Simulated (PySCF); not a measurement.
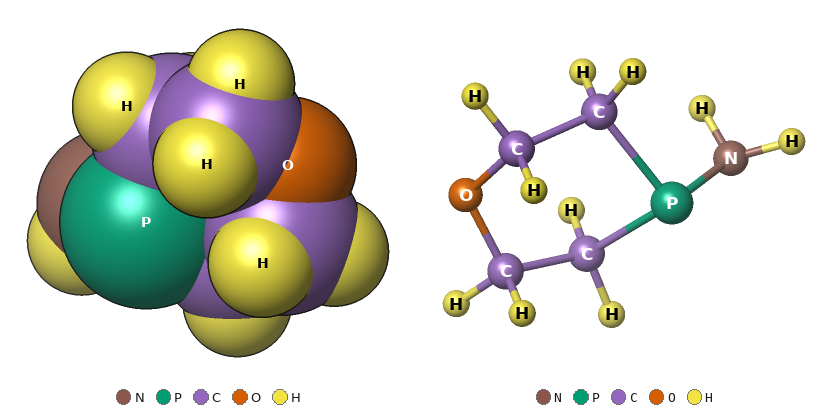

Two views of one molecule.

Computed geometry: GFN2-xTB optimisation. No frequency run is at hand to confirm it as a minimum.

What is the molecular formula?

C4H10NOP, 17 atoms: 4 carbon, 10 hydrogen, 1 nitrogen, 1 oxygen and 1 phosphorus.

Describe its rings.

Independent rings (smallest set): 1 of 6 members.

Name some functional groups or characteristic bonds that it holds.

Among them: ether.

More results for the same structure follow; atom numbers are the same in all pictures, views and colours differ.

Geometry

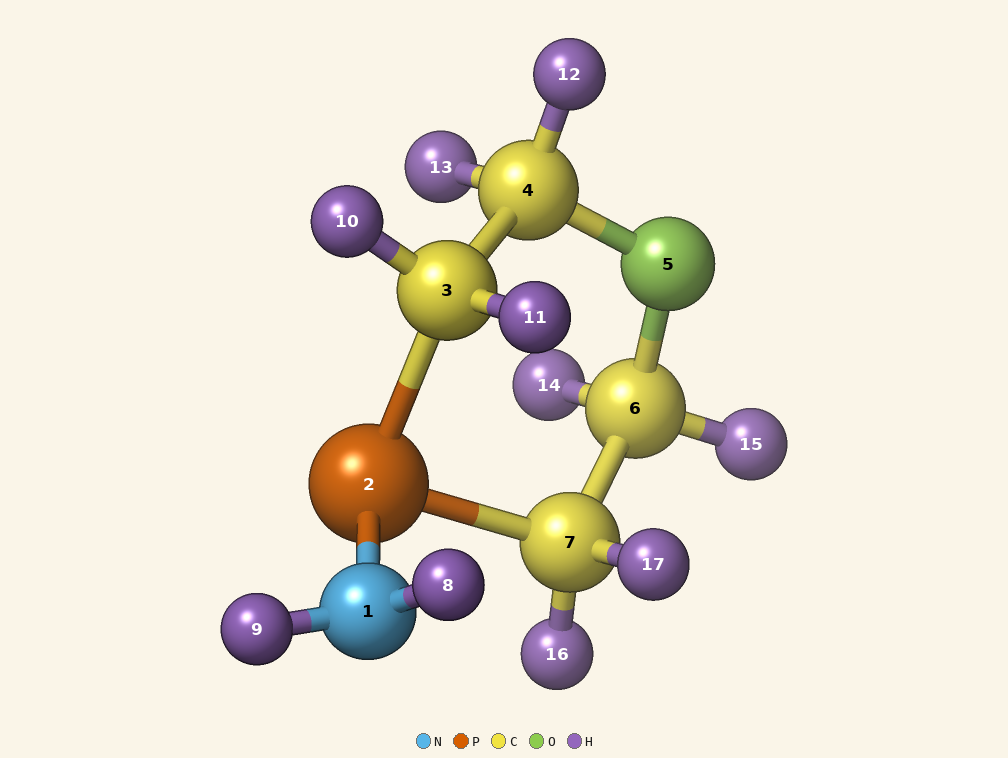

Atoms carry their numbers in the input. No frequency run is at hand to confirm it as a minimum.

Describe the coordination of atom 5.

O5 has 2 neighbours (C4 at 1.41, C6 at 1.41 Å); the arrangement is bent.

How are the neighbours of atom 4 arranged?

C4 has 4 neighbours (C3 at 1.53, O5 at 1.41, H12 at 1.09, H13 at 1.10 Å); the arrangement is tetrahedral.

What is the geometry at C7?

C7 has 4 neighbours (P2 at 1.86, C6 at 1.53, H16 at 1.09, H17 at 1.09 Å); the arrangement is tetrahedral.

Describe the coordination of atom 6.

C6 has 4 neighbours (O5 at 1.41, C7 at 1.53, H14 at 1.10, H15 at 1.09 Å); the arrangement is tetrahedral.

What is the dihedral angle C7–P2–C3–C4?

56° in size, that is gauche.

Dipole moment

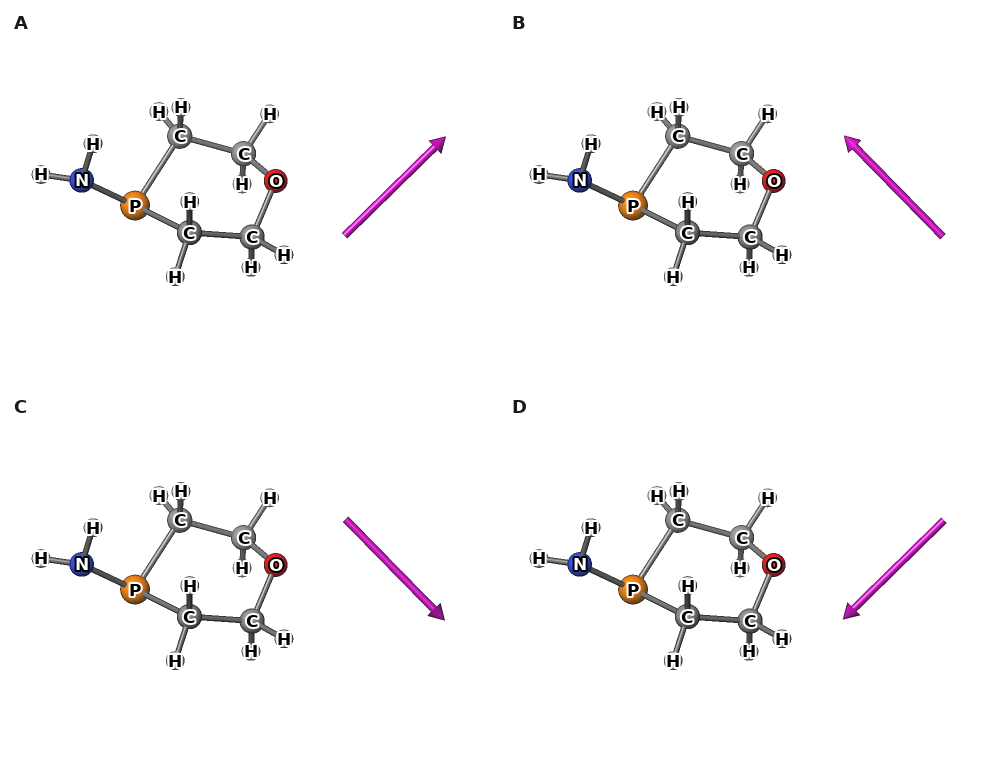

The same molecule four times, each with an arrow. No frequency run is at hand to confirm it as a minimum. Properties computed with CAM-B3LYP/def2-SVPD, gas phase (PySCF 2.14.0).

Which arrow points along the dipole moment, from the negative to the positive end?

B. The dipole moment is 1.48 D.

Excitation

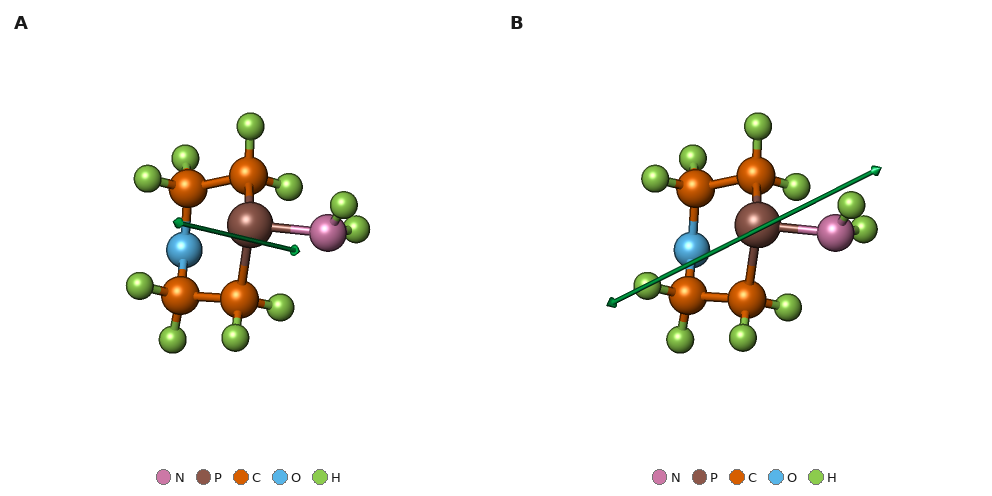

The double arrows show the directions of two transition dipoles from the ground state (lengths mean nothing). No frequency run is at hand to confirm it as a minimum. Level of theory: TDDFT CAM-B3LYP/def2-SVPD, vertical, gas phase, core orbitals frozen in the response (PySCF 2.14.0).

One belongs to singlet state 1 and one to singlet state 7. Which is which?

A: state 7, 7.42 eV (167 nm), oscillator strength 0.11, mainly HOMO → LUMO+3 (weight 0.62).
B: state 1, 6.28 eV (197 nm), oscillator strength 0.063, mainly HOMO → LUMO (weight 0.87).

Polarisability

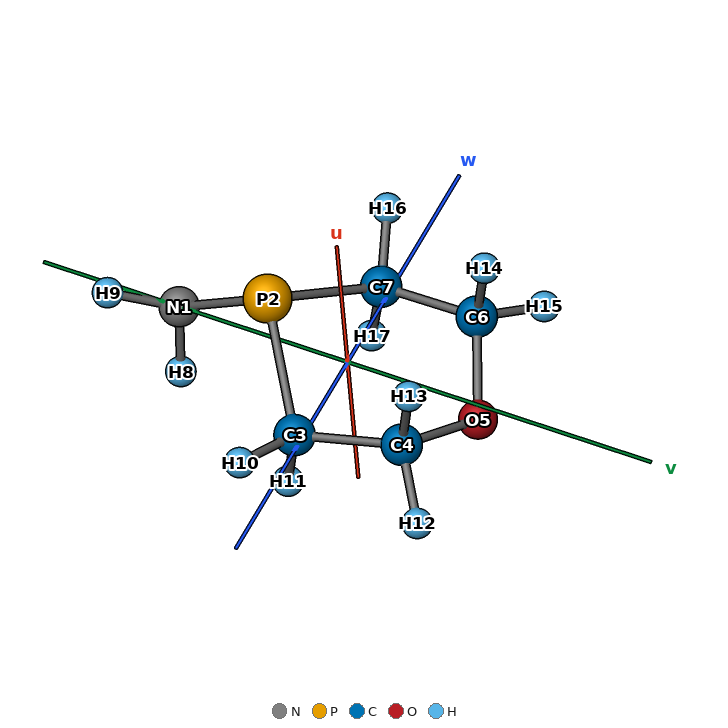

The lines u, v and w are the principal axes of the static dipole polarisability. No frequency run is at hand to confirm it as a minimum. Method: CAM-B3LYP/def2-SVPD (PySCF 2.14.0).

Along which axis is the molecule most polarisable, and along which least?

Most along v (close to the long direction N1···O5), least along u.

Give the three principal values.

u 72.6, v 91.4, w 84.9 bohr³; mean 83.0, anisotropy 16.5 bohr³.

The geometry is semi-empirical. Around P such bond lengths and angles can be off by a tenth of an ångström or more and by several degrees, and values that hang on the shape move with them.

Time and hardware: the TDDFT CAM-B3LYP/def2-SVPD run behind this (17 atoms in its input) took 63 s on one thread of Arm Neoverse V1, with a peak memory of 1.1 GiB. The host was shared with other jobs, which can slow a run.
